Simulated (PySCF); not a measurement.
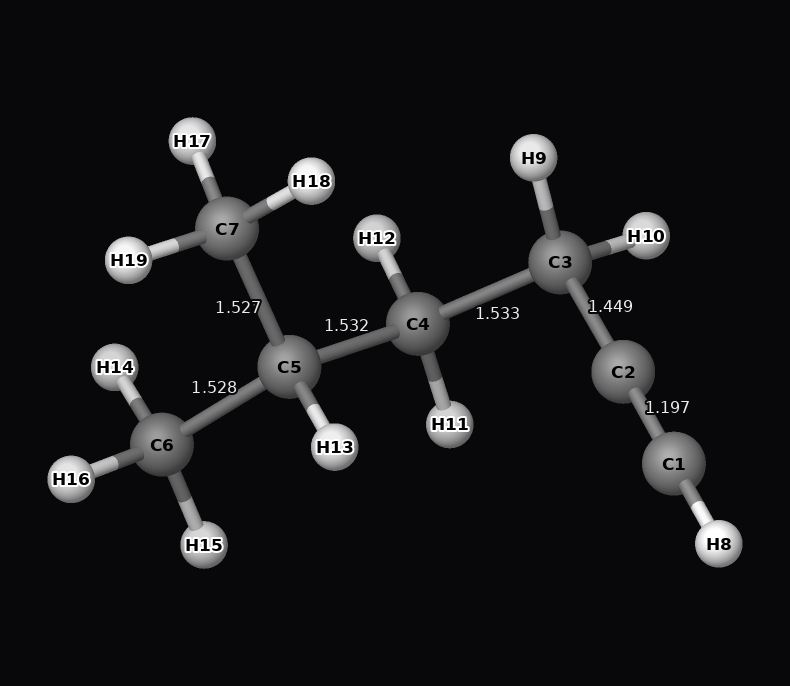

Bond lengths are marked in Å; every bond is drawn as one stick. The geometry was computed by an optimisation with GFN2-xTB. No frequency run is at hand to confirm it as a minimum.

Which of the marked bonds are single, double, triple or aromatic?

C1–C2 triple; C2–C3 single; C3–C4 single; C4–C5 single; C5–C6 single; C5–C7 single.

Give the structure as SMILES.

C#CCCC(C)C

Time and hardware: the TDDFT CAM-B3LYP/def2-SVPD run behind this (19 atoms in its input) took 51 s on one thread (processor not recorded).
